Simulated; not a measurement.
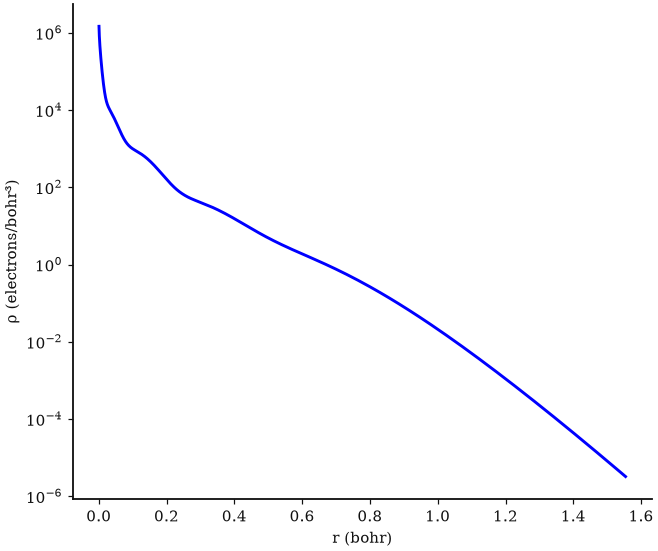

The polonium ion Po⁴⁵⁺; electrons: [Kr] 4d1 5s2 (high spin). Level of theory: scalar-relativistic Kohn-Sham, PBE, spin-polarised, spherical densities, finite nucleus. Computed with the in-house radial solver.

The plot shows the electron density ρ(r) on a logarithmic scale.

Describe it and give its main numbers.

Answer. The density falls from 1.5×10⁶ electrons/bohr³ at the inner end (r = 0.00060 bohr) to 0.001 at r = 1.21 bohr, a common measure of the size of an atom or ion. The highest occupied orbital, 5s down (⟨r⟩ = 0.579 bohr, −1623 eV), is also the most diffuse and sets the fall-off far out: over the last part drawn ln ρ falls by 17 per bohr, against 2√(−2ε) = 22 for the pure exponential. The steps in the slope mark the shells; the radial density has its minima at 0.020 and 0.086 bohr.

Timing: the run behind this needed 0.16 s of wall time on one thread (processor not recorded).
